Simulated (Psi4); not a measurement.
**C$_{2}$H$_{7}$Ga: single-point calculation**

System: C$_{2}$H$_{7}$Ga.
Method: TPSSh/def2-SVP, RKS, dispersion D3(BJ) (Psi4 1.11).

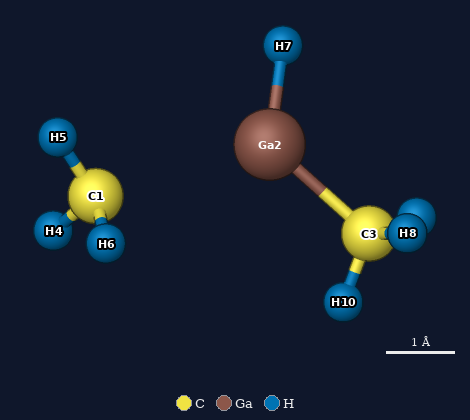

*The structure as given in the input (ball-and-stick view, seen at a tilt; atoms are numbered from 1 in the order of the input). Sticks mark near contacts.*

Input file (c2h7ga.inp):
```
memory 1600 MB

molecule {
  0 1
  C
  Ga 1 2.957
  C 2 1.97135 1 120.12425
  H 1 1.09552 2 108.96834 3 -83.52705
  H 1 1.090819 4 107.52284 2 122.18415
  H 1 1.092415 5 109.13176 4 -115.74743
  H 2 1.578894 3 119.91986 1 179.97804
  H 3 1.095516 2 108.95474 7 95.77775
  H 3 1.090934 8 107.49135 2 122.12245
  H 3 1.092344 9 109.14191 8 -115.75243
  symmetry c1
}

set {
  basis def2-SVP
}

E, wfn = energy('tpssh-d3bj2b', return_wfn=True)
print_variables()
```

Machine: 1 thread of Intel Xeon @ 2.50GHz (Skylake/Cascade Lake), 96 GiB of memory available, shared host.

Launch command:
```bash
psi4 c2h7ga.inp c2h7ga.out -n 1
```

Log:
```
Psi4 1.11 release

   => Loading Basis Set <=

    Name: DEF2-SVP
    Role: ORBITAL
    Keyword: BASIS

   => TPSSH-D3(BJ): Empirical Dispersion <=

        s6 =       1.000000
        s8 =       2.238200
        a1 =       0.452900
        a2 =       4.655000

         ---------------------------------------------------------
                                   SCF
                              RKS Reference
                        1 Threads,   1525 MiB Core
         ---------------------------------------------------------

  ==> Geometry <==

    Molecular point group: c1
    Full point group: C1

    Geometry (in Angstrom), charge = 0, multiplicity = 1:

       Center              X                  Y                   Z               Mass
    ------------   -----------------  -----------------  -----------------  -----------------
         C            0.000015271472     0.253036167993    -2.663187164281    12.000000000000
         GA           0.000015271472     0.253036167993     0.293812835719    68.925573500000
         C            0.000015271472    -1.452061492307     1.283187785541    12.000000000000
         H            1.029442202793     0.136240071264    -3.019281162069     1.007825032230
         H           -0.388298744026     1.183106329428    -3.080401510796     1.007825032230
         H           -0.573856741139    -0.585968282419    -3.063328361305     1.007825032230
         H           -0.000509226055     1.621005793563     1.082206830913     1.007825032230
         H           -1.030793245995    -1.812394000025     1.371219543763     1.007825032230
         H            0.398285101981    -1.347693510581     2.293447880197     1.007825032230
         H            0.564322560528    -2.222956144526     0.753570817314     1.007825032230

  Running in c1 symmetry.

  Rotational constants: A =      0.43916  B =      0.10482  C =      0.08734 [cm^-1]
  Rotational constants: A =  13165.79948  B =   3142.40917  C =   2618.47907 [MHz]
  Nuclear repulsion =  158.058450253245610

  Charge       = 0
  Multiplicity = 1
  Electrons    = 50
  Nalpha       = 25
  Nbeta        = 25

  ==> Algorithm <==

  SCF Algorithm Type is DF.
  DIIS enabled.
  MOM disabled.
  Fractional occupation disabled.
  Guess Type is SAD.
  Energy threshold   = 1.00e-06
  Density threshold  = 1.00e-06
  Integral threshold = 1.00e-12

  ==> Primary Basis <==

  Basis Set: DEF2-SVP
    Blend: DEF2-SVP
    Number of shells: 45
    Number of basis functions: 95
    Number of Cartesian functions: 100
    Spherical Harmonics?: true
    Max angular momentum: 2

  ==> DFT Potential <==

   => LibXC <=

    Version 7.1.2

   => Composite Functional: TPSSH-D3BJ2B <=

    TPSSh-d3bj2b Hyb-GGA Exchange-Correlation Functional

    Deriv               =              1
    GGA                 =           TRUE
    Meta                =           TRUE

    Exchange Hybrid     =           TRUE
    MP2 Hybrid          =          FALSE

   => Exchange Functionals <=

    0.9000   Tao, Perdew, Staroverov & Scuseria

   => Exact (HF) Exchange <=

    0.1000               HF

   => Correlation Functionals <=

    1.0000   Tao, Perdew, Staroverov & Scuseria

   => LibXC Density Thresholds  <==

    XC_HYB_MGGA_XC_TPSSH:  1.00E-15

   => Molecular Quadrature <=

    Radial Scheme          =       TREUTLER
    Pruning Scheme         =           NONE
    Nuclear Scheme         =       TREUTLER

    Blocking Scheme        =         OCTREE
    BS radius alpha        =              1
    Pruning alpha          =              1
    Radial Points          =             75
    Spherical Points       =            302
    Total Points           =         217693
    Total Blocks           =           1707
    Max Points             =            256
    Max Functions          =             94
    Weights Tolerance      =       1.00E-15

   => Loading Basis Set <=

    Name: (DEF2-SVP AUX)
    Role: JKFIT
    Keyword: DF_BASIS_SCF

  ==> Integral Setup <==

  DFHelper Memory: AOs need 0.039 GiB; user supplied 0.128 GiB.
  SCF_SUBTYPE=INCORE selected. In-core MEM_DF algorithm will be used.
  Using in-core AOs.

  ==> MemDFJK: Density-Fitted J/K Matrices <==

    J tasked:                   Yes
    K tasked:                   Yes
    wK tasked:                   No
    Memory [MiB]:               130
    Algorithm:                 Core
    Schwarz Cutoff:           1E-12
    Mask sparsity (%):       5.2078
    Fitting Condition:        1E-10

   => Auxiliary Basis Set <=

  Basis Set: (DEF2-SVP AUX)
    Blend: DEF2-UNIVERSAL-JKFIT
    Number of shells: 152
    Number of basis functions: 542
    Number of Cartesian functions: 689
    Spherical Harmonics?: true
    Max angular momentum: 5

  Cached 100.0% of DFT collocation blocks in 0.990 [GiB].

  Minimum eigenvalue in the overlap matrix is 1.4200806661E-02.
  Reciprocal condition number of the overlap matrix is 2.6853795914E-03.
    Using symmetric orthogonalization.

  ==> Pre-Iterations <==

  SCF Guess: Superposition of Atomic Densities via on-the-fly atomic UHF (no occupation information).

   -------------------------
    Irrep   Nso     Nmo
   -------------------------
     A         95      95
   -------------------------
    Total      95      95
   -------------------------

  ==> Iterations <==

                           Total Energy        Delta E     RMS |[F,P]|

   @DF-RKS iter SAD: -2000.90169036906991   -2.00090e+03   0.00000e+00
   @DF-RKS iter   1: -2002.97976818778830   -2.07808e+00   2.68541e-02 ADIIS/DIIS
   @DF-RKS iter   2: -1954.22062226926073    4.87591e+01   8.40275e-02 ADIIS/DIIS
   @DF-RKS iter   3: -2003.72813628676113   -4.95075e+01   2.45670e-02 ADIIS/DIIS
   @DF-RKS iter   4: -2004.77028624630520   -1.04215e+00   4.09917e-03 ADIIS/DIIS
   @DF-RKS iter   5: -2004.78494618394689   -1.46599e-02   3.81563e-03 ADIIS/DIIS
   @DF-RKS iter   6: -2004.88319436502911   -9.82482e-02   7.96002e-04 ADIIS/DIIS
   @DF-RKS iter   7: -2004.88653376710499   -3.33940e-03   2.65268e-04 ADIIS/DIIS
   @DF-RKS iter   8: -2004.88692590034566   -3.92133e-04   4.86686e-05 DIIS
   @DF-RKS iter   9: -2004.88693491979643   -9.01945e-06   7.07730e-06 DIIS
   @DF-RKS iter  10: -2004.88693522165545   -3.01859e-07   1.52120e-06 DIIS
   @DF-RKS iter  11: -2004.88693523977690   -1.81215e-08   1.94603e-07 DIIS
  Energy and wave function converged.

  ==> Post-Iterations <==

   Electrons on quadrature grid:
      Ntotal   =   49.9999901627 ; deviation = -9.837e-06

    Orbital Energies [Eh]
    ---------------------

    Doubly Occupied:

       1A   -372.268786     2A    -45.727598     3A    -40.465632
       4A    -40.462178     5A    -40.460923     6A    -10.123933
       7A    -10.115823     8A     -5.444229     9A     -3.731879
      10A     -3.721564    11A     -3.718663    12A     -0.795135
      13A     -0.790766    14A     -0.789240    15A     -0.786259
      16A     -0.782438    17A     -0.664614    18A     -0.618928
      19A     -0.406845    20A     -0.391049    21A     -0.388867
      22A     -0.352569    23A     -0.348309    24A     -0.283945
      25A     -0.205271

    Virtual:

      26A     -0.065082    27A     -0.057135    28A      0.040327
      29A      0.087620    30A      0.095978    31A      0.119884
      32A      0.126471    33A      0.135479    34A      0.160754
      35A      0.163301    36A      0.169352    37A      0.280396
      38A      0.287075    39A      0.315727    40A      0.332452
      41A      0.345614    42A      0.417123    43A      0.459154
      44A      0.470546    45A      0.501307    46A      0.512415
      47A      0.543977    48A      0.567498    49A      0.617071
      50A      0.653082    51A      0.673437    52A      0.677229
      53A      0.679445    54A      0.686496    55A      0.710212
      56A      0.713768    57A      0.839314    58A      0.849478
      59A      0.879883    60A      1.194084    61A      1.201638
      62A      1.251444    63A      1.259819    64A      1.545623
      65A      1.580593    66A      1.584019    67A      1.588588
      68A      1.628310    69A      1.712928    70A      1.736650
      71A      1.738228    72A      1.772016    73A      1.801245
      74A      1.823722    75A      1.925947    76A      1.965181
      77A      1.971663    78A      1.990036    79A      2.059282
      80A      2.087661    81A      2.131364    82A      2.212001
      83A      2.284451    84A      2.319369    85A      2.403266
      86A      2.445358    87A      2.472062    88A      2.473903
      89A      2.488008    90A      2.713408    91A      2.721961
      92A      2.943706    93A      2.945414    94A      2.979676
      95A      2.982603

    Final Occupation by Irrep:
              A
    DOCC [    25 ]
    NA   [    25 ]
    NB   [    25 ]

  @DF-RKS Final Energy: -2004.88693523977690

   => Energetics <=

    Nuclear Repulsion Energy =            158.0584502532456099
    One-Electron Energy =               -3104.0322797159392394
    Two-Electron Energy =                1020.8481183284843610
    DFT Exchange-Correlation Energy =     -79.7550457819285867
    Empirical Dispersion Energy =          -0.0061783236389920
    VV10 Nonlocal Energy =                  0.0000000000000000
    Total Energy =                      -2004.8869352397769035

Computation Completed

Properties will be evaluated at   0.000000,   0.000000,   0.000000 [a0]

Properties computed using the SCF density matrix

 Multipole Moments:

 ------------------------------------------------------------------------------------
     Multipole            Electronic (a.u.)      Nuclear  (a.u.)        Total (a.u.)
 ------------------------------------------------------------------------------------

 L = 1.  Multiply by 2.5417464519 to convert [e a0] to [Debye]
 Dipole X            :          0.0064923           -0.0014200            0.0050723
 Dipole Y            :          4.1767492           -4.4950735           -0.3183244
 Dipole Z            :          5.9491369           -5.3561723            0.5929646
 Magnitude           :                                                    0.6730254

 ------------------------------------------------------------------------------------

	total time  =         21 seconds =       0.35 minutes

  Variable Map:
  ----------------------------------------------------------------------------
  "CURRENT ENERGY"                            =>   -2004.886935239777
  "CURRENT REFERENCE ENERGY"                  =>   -2004.886935239777
  "DD SOLVATION ENERGY"                       =>       0.000000000000
  "DFT FUNCTIONAL TOTAL ENERGY"               =>   -2004.880756916138
  "DFT TOTAL ENERGY"                          =>   -2004.886935239777
  "DFT VV10 ENERGY"                           =>       0.000000000000
  "DFT XC ENERGY"                             =>     -79.755045781929
  "DISPERSION CORRECTION ENERGY"              =>      -0.006178323639
  "GRID ELECTRONS ALPHA"                      =>      24.999995081366
  "GRID ELECTRONS BETA"                       =>      24.999995081366
  "GRID ELECTRONS TOTAL"                      =>      49.999990162733
  "NUCLEAR REPULSION ENERGY"                  =>     158.058450253246
  "ONE-ELECTRON ENERGY"                       =>   -3104.032279715939
  "PCM POLARIZATION ENERGY"                   =>       0.000000000000
  "PE ENERGY"                                 =>       0.000000000000
  "SCF ITERATION ENERGY"                      =>   -2004.886935239777
  "SCF ITERATIONS"                            =>      11.000000000000
  "SCF TOTAL ENERGY"                          =>   -2004.886935239777
  "TPSSH-D3(BJ) DISPERSION CORRECTION ENERGY" =>      -0.006178323639
  "TWO-ELECTRON ENERGY"                       =>    1020.848118328484
  "XC GRID RADIAL POINTS"                     =>      75.000000000000
  "XC GRID SPHERICAL POINTS"                  =>     302.000000000000
  "XC GRID TOTAL POINTS"                      =>  217693.000000000000

  Array Variable Map:
  ----------------------------------------------------------------------------
  "CURRENT DIPOLE"                            =>       0.005072300174 ... 0.592964623936 1 by 3
  "SCF DIPOLE"                                =>       0.005072300174 ... 0.592964623936 1 by 3
  "SCF TOTAL ENERGIES"                        =>   -2000.901690369070 ... -2004.886935239777 1 by 12

    Psi4 run time: 0:00:21.26
```

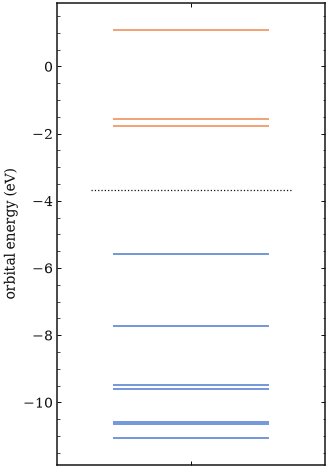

*Orbital energies near the frontier; the dotted line parts filled from empty levels, and levels within 0.02 eV of each other stand side by side.*

Highest filled −5.59 eV, lowest empty −1.77 eV, 3.82 eV apart.

Summary:

```tsv
quantity	value
outcome	converged
total energy	−2004.886935 hartree
dispersion energy	−0.006178 hartree
basis functions	95
HOMO	−5.59 eV
LUMO	−1.77 eV
dipole moment	1.71 D
wall time	23 s
peak memory	1.3 GiB
```
